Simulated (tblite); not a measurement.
Run report: C$_{3}$H$_{6}$B (charge −1), polarizability calculation

System: C$_{3}$H$_{6}$B, charge −1, SMILES [BH3-]C1=CC1.
Method: GFN2-xTB, R-SCC (tblite 0.8.0).

The geometry comes from this level: GFN2-xTB.

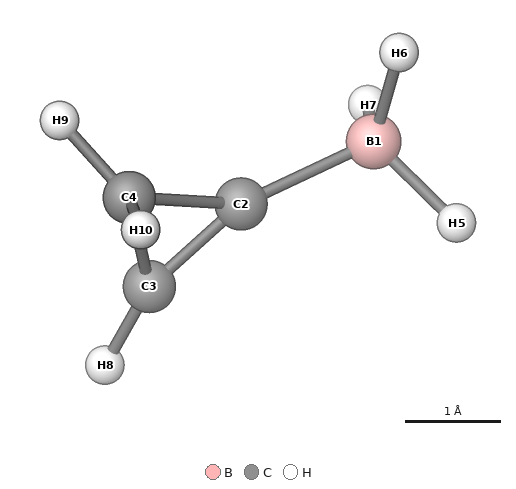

**Figure 1.** The input geometry (ball-and-stick view, seen at a tilt; atoms are numbered from 1 in the order of the input). Bond lengths as drawn: B–C 1.59 Å, B–H 1.22 Å, C–C 1.31 to 1.53 Å and C–H 1.07 to 1.10 Å.

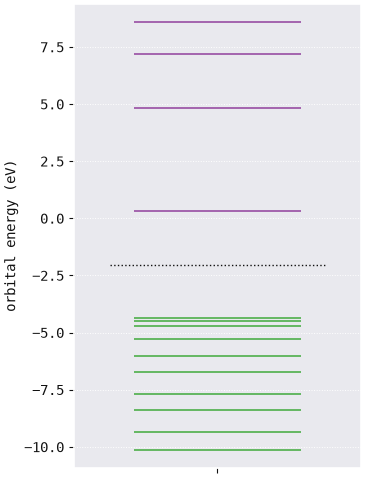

**Figure 2.** Orbital energies near the frontier; the dotted line parts filled from empty levels, and levels within 0.02 eV of each other stand side by side. Highest filled −4.36 eV, lowest empty 0.30 eV, 4.66 eV apart.

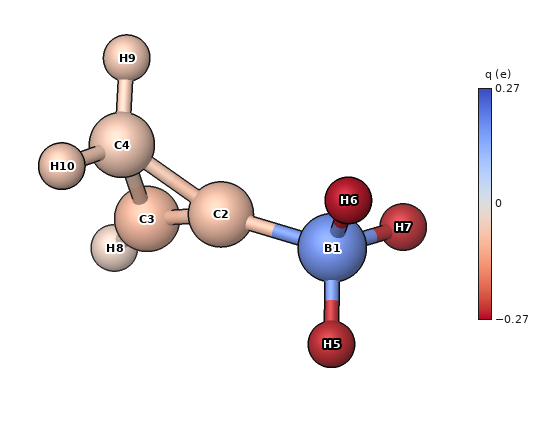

**Figure 3.** Mulliken charges, as the colour of each atom (ball-and-stick view, seen at a tilt; atoms are numbered from 1 in the order of the input). By element: B +0.18, C −0.10 to −0.06 and H −0.26 to −0.04 e.

These pictures come from the run below.

## Input file (calc.py)
```python
# GFN2-xTB finite-field polarizability
import json
import numpy as np
from tblite.interface import Calculator
from tblite.library import ffi

symbols = ["B", "C", "C", "C", "H", "H", "H", "H", "H", "H"]
numbers = np.array([5, 6, 6, 6, 1, 1, 1, 1, 1, 1])
positions = np.array([
    [-0.996420, 0.886700, -0.824160],
    [-0.064620, -0.147040, -0.054800],
    [0.330980, -1.353900, 0.258800],
    [1.102410, -0.276500, 0.923100],
    [-0.865830, 0.707800, -2.028910],
    [-0.706390, 2.039040, -0.542830],
    [-2.160720, 0.664330, -0.515100],
    [0.280690, -2.420250, 0.196750],
    [0.957400, -0.060240, 1.988010],
    [2.122500, -0.039940, 0.599140],
]) / 0.529177210903  # angstrom to bohr

def dipole(field):
    tb = Calculator("GFN2-xTB", numbers, positions, charge=-1, uhf=0)
    tb.set("verbosity", 0)
    tb.set("accuracy", 0.1)
    tb.add("electric-field", ffi.new("double[3]", list(field)))
    return tb.singlepoint()

F = 0.002  # field step, atomic units
result = dipole([0.0, 0.0, 0.0])
alpha = np.array([(dipole(F * v).get('dipole') - dipole(-F * v).get('dipole')) / (2 * F) for v in np.eye(3)])
print(f"E = {result.get('energy'):.8f} Eh")
print("polarizability tensor (bohr^3)")
for row in alpha:
    print("".join(f"{v:12.4f}" for v in row))
w = np.linalg.eigvalsh((alpha + alpha.T) / 2)
print("principal values", np.round(w, 3), " isotropic %.3f" % w.mean())
out = {k: np.asarray(result.get(k)).tolist() for k in ("energy", "gradient", "charges", "dipole", "orbital-energies", "orbital-occupations")}
out.update(symbols=symbols, positions=(positions * 0.529177210903).tolist(), alpha=alpha.tolist())
json.dump(out, open("results.json", "w"))
```

Command:
```bash
python calc.py
```

## The program's output
```
E = -10.81213959 Eh
polarizability tensor (bohr^3)
     29.8429     -5.7029      8.6292
     -5.7013     33.0217     -4.6409
      8.6293     -4.6420     26.7558
principal values [19.532 27.42  42.668]  isotropic 29.873
```

## Results in brief

```csv
quantity,value
outcome,converged
total energy,−10.812140 hartree
basis functions,22
largest force,0.016 eV/Å
HOMO,−4.36 eV
LUMO,0.30 eV
hardware,"1 thread of Arm Neoverse V1, 24 GiB of memory available, shared host"
peak memory,0.069 GiB
```

Settings chosen away from the usual ones: displacement.

Cost: the tblite run behind this (10 atoms in its input) needed 0.16 s of wall time on one thread of Arm Neoverse V1. The machine was shared with other jobs.
